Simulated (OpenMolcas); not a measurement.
## C2H6Zn (dimethylzinc): methods side by side

C2H6Zn: 9 atoms, total charge 0, spin state singlet. SMILES: `[CH3][Zn][CH3]`. Geometry: relaxed at PBE0-D4/def2-TZVP.

Each level gives the vertical ionisation energy (to the doublet cation) (eV). The values are calculated.

```json
{"level": "SVWN5/cc-pVDZ", "kind": "LDA", "program": "OpenMolcas", "value (eV)": "9.35", "CPU time (all runs)": "2.1 min"}
{"level": "PBE/cc-pVDZ", "kind": "GGA", "program": "OpenMolcas", "value (eV)": "9.10", "CPU time (all runs)": "2.8 min"}
{"level": "M06-L/cc-pVDZ", "kind": "meta-GGA", "program": "OpenMolcas", "value (eV)": "9.10", "CPU time (all runs)": "3.2 min"}
{"level": "TPSS/cc-pVDZ", "kind": "meta-GGA", "program": "OpenMolcas", "value (eV)": "9.03", "CPU time (all runs)": "3.6 min"}
{"level": "r2SCAN/cc-pVDZ", "kind": "meta-GGA", "program": "OpenMolcas", "value (eV)": "9.13", "CPU time (all runs)": "3.3 min"}
{"level": "BHLYP/cc-pVDZ", "kind": "global hybrid", "program": "OpenMolcas", "value (eV)": "9.15", "CPU time (all runs)": "2.1 min"}
{"level": "M06-2X/cc-pVDZ", "kind": "hybrid meta-GGA", "program": "OpenMolcas", "value (eV)": "9.34", "CPU time (all runs)": "2.9 min"}
{"level": "PBE0/cc-pVDZ", "kind": "global hybrid", "program": "OpenMolcas", "value (eV)": "9.21", "CPU time (all runs)": "2.4 min"}
```

The values span 9.03 to 9.35 eV. Times are those of the runs behind each value, whatever else they computed, on shared processors: orders of magnitude only.

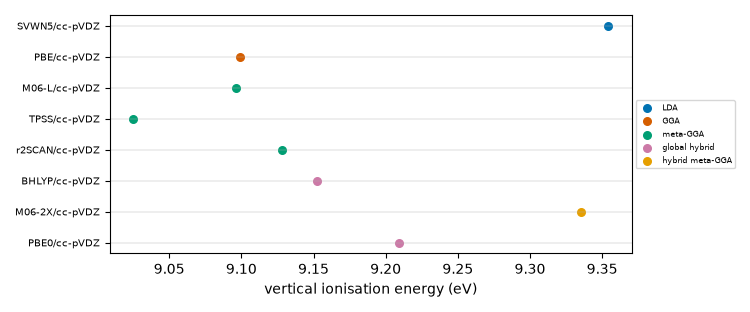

The values of the table, level by level.

Hardware used for the timed run behind this: one thread of AMD EPYC 7R43 (Zen 3). The host was shared with other jobs.
